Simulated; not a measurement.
# S: single-point calculation

System: S (Pm-3m, 1 atom in the cell).
Method: DFT, PBE, all-electron LAPW, no spin polarisation.

Figures and captions count atoms from 1; the log counts them from 0 in places.

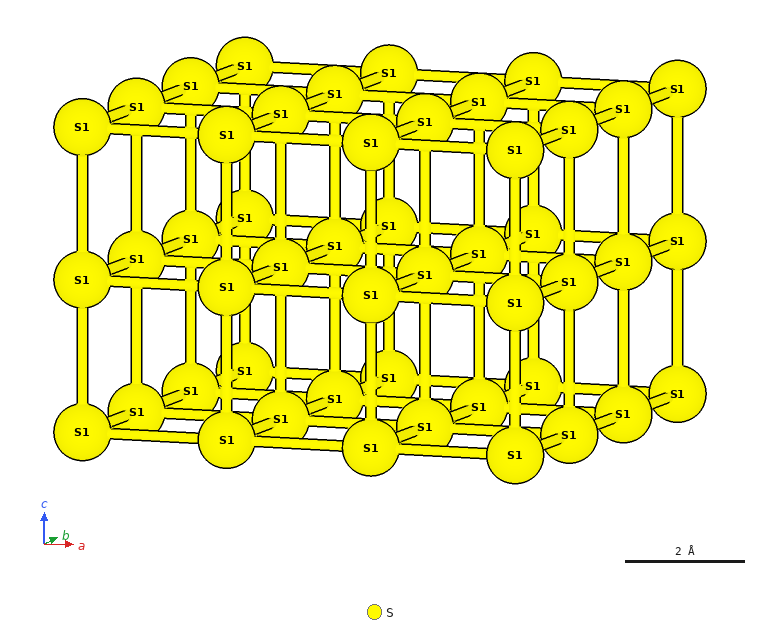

Figure 1. The structure as given in the input (ball-and-stick view of the cell of the calculation, repeated 3 × 3 × 2, seen slightly off an axis; atoms are numbered from 1 in the order of the input). Near neighbours in the crystal (not all of them lie inside the picture): S has 6 S at 2.60 Å.

### Input file
```yaml
crystal:
  lattice:
    - [2.5978634372, 0.0, 0.0]
    - [0.0, 2.5978634372, 0.0]
    - [0.0, 0.0, 2.5978634372]
  atoms:
    - { symbol: S, position: [0.0, 0.0, 0.0] }
kpoints:
  mp_grid: { grid: [13, 13, 13] }
scf:
  occupations: { method: fermi_dirac, width: 0.08 }
  mixing: { algorithm: msr1, beta: 0.3 }
hamiltonian:
  xc: pbe
  pseudopotentials: { kind: all_electron, lapw: { basis_error: 0.001 } }
output:
  forces: true
  stress: true
  eigenvalues: true
```

Command:
```bash
dft run input.yaml --threads 1 --pin off --max-ram 2048MiB --backend cpu --events-out ev --progress --plain --runs-dir out
```

### Output
```
LAPW: plane waves up to 6.876 Å⁻¹, error target 1.0e-3 eV per atom; small_component_spin mean_spin; S in spheres of 1.299 Å, 14 of its electrons in bands, Dirac shells [] (how accurate: hamiltonian.pseudopotentials.lapw.basis_error, Limitations)
Engine: dft, aarch64-unknown-linux-gnu
Pseudopotentials: kind: all_electron
Pseudopotential: S, LAPW, valence charge 14, lapw/all_electron/scalar/gaussian/S, Koelling and Harmon's equation, gaussian nucleus
Functional definition: PBE
  parameter kappa = 0.804
  parameter beta = 0.06672455060314922
  exchange = pbe_x(kappa = kappa, mu = beta*pi^2/3)
  correlation = pbe_c(beta = beta)
Crystal: 1 atoms, lattice volume = 17.533 Å³
Basis set: ecut = 180.15922521593953 eV, 93 PW (Γ), exchange–correlation at level 2
Bands: 11, of which v1, the nominal top of the filled ones, is band 7 counted from 1 (6 counted from 0)
Symmetry: 48 space group operations
Space group: Pm-3m (ITA 221), of the structure as read, at distance tolerance 2.6e-5 Å
k-points: 84 of 2197
Non-local potential: S, projectors of the file, none
Initial density: superposition of atomic densities (chi_scale 0.1, normalization cell)
Initial wavefunctions: plane waves of lowest kinetic energy (no species holds an atomic orbital)
Functional: x = pbe(κ = 0.804, μ = 0.2195149727645171), c = pbe(β = 0.06672455060314922)
iter 1 solved again at ethr=1.20e-4 eV; its pass at ethr=1.00e-1 eV (dr2=1.67e-2 eV) is discarded
SCF iter   1: F=—  HF=-10862.069770 eV  |F-HF|=—  |Δ(HF+E_count)|=         —  Δρ=1.19e-2  dr2=1.66e-2  ethr=1.20e-4  ⟨swp⟩=3.1  Hψ=6826  notcnv=0
preconditioner: auto → none  [metal: Δε(μ)=0.100 eV  Ē_g=15.127 eV  σ=0.080 eV  W_gap=0.30  n_scr=6 (ndim 8)  ℏωp=21.7 eV  f_vac=0.001  D(μ)=0.44/eV (n_scr^D=0)  sad-step TF]
SCF iter   2: F=—  HF=-10862.071526 eV  |F-HF|=—  |Δ(HF+E_count)|=   1.76e-3  Δρ=9.59e-3  dr2=1.18e-2  ethr=1.19e-4  ⟨swp⟩=2.0  Hψ=2537  notcnv=0
iter 3 solved again at ethr=1.37e-6 eV; its pass at ethr=8.41e-5 eV (dr2=1.92e-4 eV) is discarded
SCF iter   3: F=—  HF=-10862.075579 eV  |F-HF|=—  |Δ(HF+E_count)|=   4.05e-3  Δρ=9.75e-4  dr2=1.93e-4  ethr=1.37e-6  ⟨swp⟩=2.0  Hψ=4393  notcnv=0
SCF iter   4: F=—  HF=-10862.075780 eV  |F-HF|=—  |Δ(HF+E_count)|=   2.01e-4  Δρ=1.89e-4  dr2=5.98e-6  ethr=1.37e-6  ⟨swp⟩=2.4  Hψ=2582  notcnv=0
SCF iter   5: F=-10862.075801 eV  HF=-10862.075801 eV  |F-HF|=4.26e-8  |Δ(HF+E_count)|=   2.02e-5  Δρ=1.12e-5  dr2=2.12e-8  ethr=4.27e-8  ⟨swp⟩=3.0  Hψ=2750  notcnv=0
SCF 1 converged in 5 iterations: F = -10862.075801 eV  dr2 = 2.12e-8
```

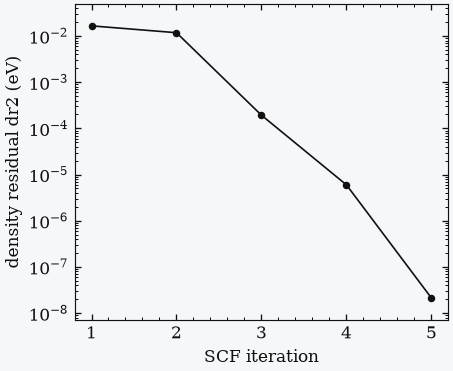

Figure 2. Convergence of the self-consistent field: density residual dr2 against the SCF iteration. The residual falls at every step.

```
SCF converged after 5 iterations
Free energy (F): -10862.075801 eV
Harris-Foulkes:  -10862.075801 eV  (|F-HF|=4.26e-8)
Internal energy: -10862.066088 eV  (E = F + TS)
E sigma→0 (E₀):  -10862.070944 eV
Entropy (-TS):   -0.009712 eV (-9.712 meV/atom)
Fermi energy:    9.085497 eV
--- Per-component energies (eV) ---
  E_band       = -1238.812243
  E_kinetic    = 10908.686174
  E_xc         = -696.565103
  E_electrostatic = -21074.187159  (all electrons and nuclei)
  E_smearing   = -0.009712  (= −TS)
  E_closure    = 0.000000  (closes the sum)
  E_atoms      = -10858.582441  (free atoms, spherical and without spin; not in F)
  Σ components = -10862.075801   (vs F -10862.075801, Δ=0.00e0)
  Basis errors (estimates in eV, not in F): energy 4.1e-4 per atom: plane waves 4.0e-4 (2.4e-4 summed), levels above the bands 2.3e-69, relativity 6.2e-8, radial functions 9.3e-6, core shells 1.9e-16; eigenvalues (radial functions only) 2.0e-3; not estimated: angular momenta, meshes, grids; target (lapw.basis_error) 1.0e-3; muffin-tin radii S 1.299 Å
--- Forces (eV/Å), atoms counted from 1 ---
  atom   1  S     -0.00000000    -0.00000000    -0.00000000
  max |Σ_I F_I| component: 5.19e-30 eV/Å
--- Stress (GPa, compression-positive) ---
       -1.291203       0.000000       0.000000
        0.000000      -1.291203       0.000000
        0.000000       0.000000      -1.291203
  P = ⅓ Tr σ = -1.2912 GPa (-12.912 kbar)
--- Band table (eV; the first three rows and the last of 84) ---
  k-point 0: bands = ["-197.8964", "-142.6960", "-142.6960", "-142.6960", "-7.6910", "10.5116", "10.5116", "10.5116", "16.3742", "16.3742", "19.2449"]
  k-point 1: bands = ["-197.8964", "-142.6960", "-142.6959", "-142.6959", "-7.5893", "9.5408", "10.5794", "10.5794", "16.4594", "17.1835", "19.6597"]
  k-point 2: bands = ["-197.8964", "-142.6960", "-142.6959", "-142.6959", "-7.2895", "7.6179", "10.7750", "10.7750", "16.7064", "18.3188", "21.1562"]
  k-point 83: bands = ["-197.8963", "-142.6963", "-142.6963", "-142.6963", "0.1715", "5.3875", "5.3875", "5.4814", "14.8886", "15.0225", "15.0225"]
```

### Key numbers

- outcome: converged
- space group (tolerance 0.01 Å): Pm-3m (221)
- electrons in bands (core shells apart): 14
- free energy: −10862.0758 eV
- Fermi energy: 9.085 eV
- pressure: −1.29 GPa
- largest force (length of the vector): under 0.001 eV/Å
- hardware: 1 thread of Arm Neoverse V1, 24 GiB of memory available, shared host
- wall time: 3 s
- peak memory: 0.21 GiB

### Notes

Settings chosen away from the usual ones: kpoints.mp_grid.grid = [13, 13, 13], scf.mixing.algorithm = "msr1", scf.mixing.beta = 0.3. These settings are looser than, or depart from, a standard set-up, so the numbers are not reference values for this system.
